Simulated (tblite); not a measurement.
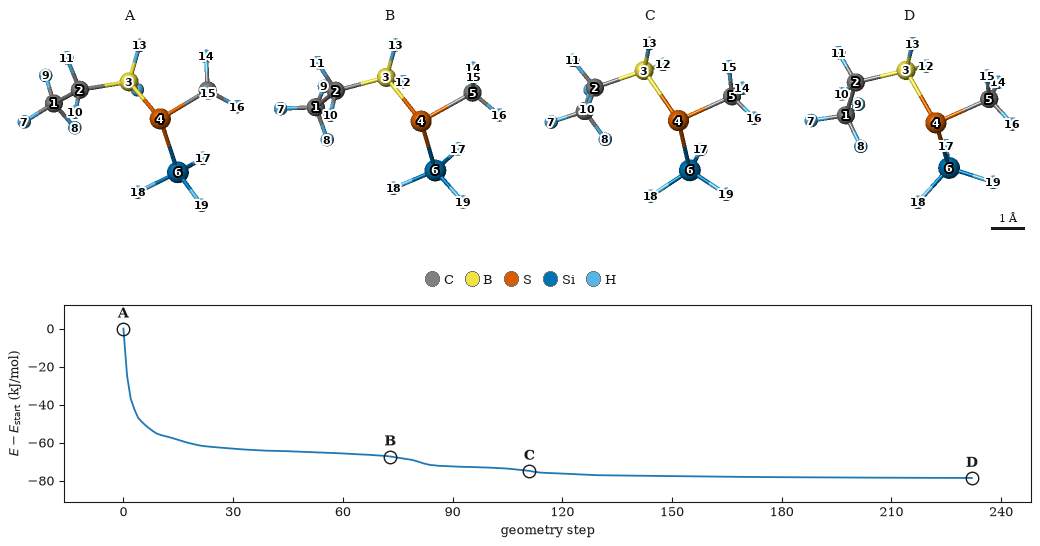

Frames of a relaxation of C₃H₁₃BSSi, marked on the history of the run. Style: ball-and-stick. Shown at a tilt.

Method: tblite, GFN2-xTB geometry optimisation, gas phase. 

Describe the path.

Answer. H9 moves most after the best rigid fit: 1.38 Å. Largest moves by element: H 1.38 Å, B 0.58 Å, C 0.53 Å, Si 0.41 Å, S 0.27 Å. Near-neighbour distances that change, for instance: B3–S4 1.868 → 2.061 Å, S4–Si6 2.099 → 2.191 Å, C2–H11 1.128 → 1.094 Å, C2–B3 1.583 → 1.613 Å. Among the angles between lasting bonds that change: C5–S4–Si6 109.9° → 99.7°, B3–S4–C5 107.4° → 97.6°, S4–Si6–H19 113.1° → 103.4°. Among other motions, groups turn about S4–C5 by about 55°, C2–B3 by about 50°, S4–Si6 by about 35°. The energy falls by 78.5 kJ/mol in 232 geometry steps. From step 0 to 73: H9 moves most (0.72 Å), energy −67.2 kJ/mol. From step 73 to 111: H14 moves most (0.77 Å), energy −7.55 kJ/mol. From step 111 to 232: H19 moves most (0.65 Å), energy −3.73 kJ/mol.

Cost: the GFN2-xTB geometry optimisation behind this (19 atoms in its input) took 2.7 s of wall time on one thread of Intel Xeon at 2.7 GHz, with a peak memory of 0.18 GiB. The host was shared with other jobs.
